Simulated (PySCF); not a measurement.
**[NH4]+ (ammonium) at HF/STO-3G**

What is the vertical singlet–triplet gap of [NH4]+ (ammonium) at HF/STO-3G? 

Program for the calculation: PySCF 2.14.0.

5 further runs of the same task are left out: 1 that didn't finish, 4 set aside as unsound or not needed. Runs told in other sessions of the task aren't counted.

## Step 1: The molecule

[NH4]+: 5 atoms, total charge +1, spin state singlet. SMILES: `[NH4+]`. The coordinates come from a GFN2-xTB relaxation.

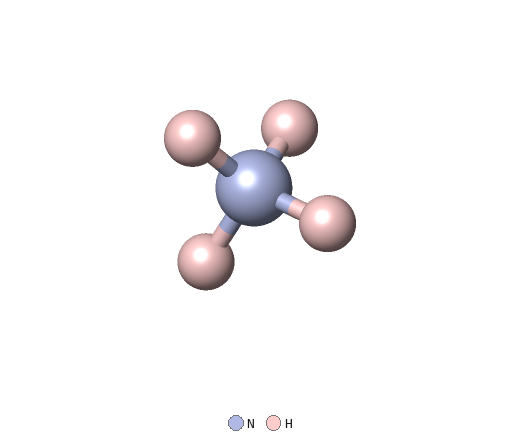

The structure, seen from a chosen angle (nitrogen light blue, hydrogen pink).

## Step 2: The energy at HF/STO-3G

File calc.py:

```python
from pyscf import gto

molecule = gto.M(
    atom='''
N      0.000080     0.000050    -0.000010
H      0.455870    -0.450720     0.805650
H     -0.977900     0.217540     0.236550
H      0.024080    -0.637350    -0.808220
H      0.497880     0.870480    -0.233970
''',
    basis='sto-3g',
    verbose=3,
    max_memory=1860,
    charge=1,
)

mf = molecule.RHF()
mf.conv_tol = 1e-10
mf.kernel()
if not mf.converged:
    mf = mf.newton().run(mf.mo_coeff, mf.mo_occ)

energy = mf.e_tot
print('E(%s) = %.9f' % ('HF', energy))
```

Started as:

```bash
$ OMP_NUM_THREADS=1 python calc.py
```

What it wrote:

```text
converged SCF energy = -55.8680753038534
E(HF) = -55.868075304
```

Wall time 0.6 s (1 thread of Arm Neoverse V2, shared host); peak memory 0.12 GiB.

## Step 3: The triplet, same level

File job.py:

```python
from pyscf import gto, scf

mol = gto.M(
    atom='''
N        0.000080       0.000050      -0.000010
H        0.455870      -0.450720       0.805650
H       -0.977900       0.217540       0.236550
H        0.024080      -0.637350      -0.808220
H        0.497880       0.870480      -0.233970
''',
    spin=2,
    charge=1,
    basis='sto-3g',
    verbose=3,
    max_memory=1860,
)

hf = scf.UHF(mol)
hf.conv_tol = 1e-10
hf.kernel()
if not hf.converged:
    hf = hf.newton().run(hf.mo_coeff, hf.mo_occ)

etot = hf.e_tot
print(f'total energy: {etot:.8f} hartree')
```

Started as:

```bash
$ OMP_NUM_THREADS=1 python job.py
```

What it wrote:

```text
WARN: HOMO 0.438726652199115 >= LUMO -0.569136036661167

WARN: HOMO -0.261950516975806 >= LUMO -0.561722765020664

WARN: HOMO -0.226842934362138 >= LUMO -0.499487730724023

WARN: HOMO -0.232298378712622 >= LUMO -0.495484434944191

WARN: HOMO -0.233036104949829 >= LUMO -0.494302116449508

WARN: HOMO -0.235924909227899 >= LUMO -0.494055088325588

WARN: HOMO -0.22705285989856 >= LUMO -0.500572901273904

WARN: HOMO -0.228130358350556 >= LUMO -0.500705043619713

WARN: HOMO -0.228543388606322 >= LUMO -0.500684680037534

WARN: HOMO -0.22636230097455 >= LUMO -0.502247321176262

WARN: HOMO -0.22815767690005 >= LUMO -0.500204662799498

WARN: HOMO -0.228156691129218 >= LUMO -0.500874368072106

WARN: HOMO -0.228197244352426 >= LUMO -0.500866597067276

WARN: HOMO -0.228113343884641 >= LUMO -0.501062727062935

WARN: HOMO -0.228362610041716 >= LUMO -0.500809306521626

WARN: HOMO -0.228161950552505 >= LUMO -0.500975882445478

WARN: HOMO -0.22817774220715 >= LUMO -0.501207383520145

WARN: HOMO -0.228137910719001 >= LUMO -0.501088206484186

WARN: HOMO -0.22813872265488 >= LUMO -0.501221401042262

WARN: HOMO -0.228133279828807 >= LUMO -0.501183591914656

WARN: HOMO -0.228131250783433 >= LUMO -0.501182258574079

WARN: HOMO -0.228132413680229 >= LUMO -0.501182417483035

WARN: HOMO -0.228132253311643 >= LUMO -0.50118237220517

converged SCF energy = -55.1205565229938  <S^2> = 2.010296  2S+1 = 3.0068562
total energy: -55.12055652 hartree
```

Wall time 0.54 s (1 thread of Arm Neoverse V2, shared host); peak memory 0.099 GiB.

## Step 4: Results

Level: HF/STO-3G.

| quantity | value |
| --- | --- |
| singlet: total energy | -55.86808 Eh |
| singlet: HOMO energy | -27.27 eV |
| singlet: LUMO energy | 6.22 eV |
| singlet: HOMO–LUMO gap | 33.49 eV |
| triplet: total energy | -55.12056 Eh |
| triplet: HOMO energy (highest over α and β) | -6.21 eV |
| triplet: ⟨S²⟩ | 2.010 |
| vertical energy of the triplet above the singlet | 20.341 eV |

In words: At this shape the triplet lies 20.34 eV (1963 kJ/mol) above the singlet. In a minimal basis such a difference can be off by several eV, whatever the method. Mulliken charges (triplet) run from -0.17 on N1 to +0.29 on H2.
